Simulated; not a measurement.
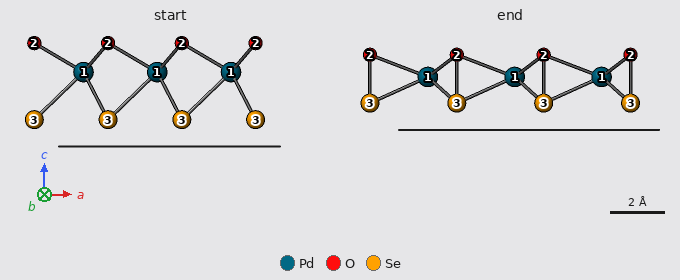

The structure of a slab of composition PdSeO before (left) and after (right) a relaxation, at one scale.

Style: ball-and-stick. Shown: the 3 × 2 repeat of the cell, outlined in the plane, without the vacuum, along the b axis.

The calculation used DFT, HSE06, plane waves, PAW. Settings: plane-wave cutoff 420 eV; k-point mesh 6 × 6 × 1; occupations fermi dirac; smearing width 0.02 eV; no spin polarisation; cell and atoms relaxed; force threshold 0.005 eV/Å.

**Summarise the run.**

The run was cut off at its time limit before the relaxation converged, so the last structure is only a point on the way. After 10 geometry steps the energy has fallen by 1.015 eV per cell of the calculation. The largest force component goes from 0.61 to 0.009 eV/Å. The largest move relative to the cell and the layer's centre is that of Se3, 0.62 Å along the normal (+c). Largest moves by element: Se 0.62 Å, O 0.43 Å, Pd 0.18 Å. In the plane the drawn cell goes a 9.514 → 11.204 Å (+17.8 %), b 6.343 → 7.469 Å (+17.8 %). Near-neighbour distances that change, for instance: O2–Se3 2.849 → 1.800 Å, Se3–Se3 3.171 → 3.735 Å, Pd1–O2 2.125 → 2.309 Å, Pd1–Se3 2.547 → 2.366 Å. New bonds form, among them: O2–Se3 (2.85 → 1.80 Å). Among the angles between lasting bonds that change: Pd1–Se3–Pd1 77.0° → 104.2°, Se3–Pd1–Se3 77.0° → 104.2°, Pd1–O2–Pd1 96.5° → 107.9°.

The HSE06 relaxation behind this (3 atoms in its input) was stopped at its time limit after 9.5 min of wall time on 4 threads of Arm Neoverse V2, with a peak memory of 3.5 GiB. Launch command: `dft run input.yaml --threads 4 --pin off --max-ram 5529MiB --backend cpu --events-out ev --progress --plain --runs-dir out`. The host was shared, so the time is rough. The program was a development build.
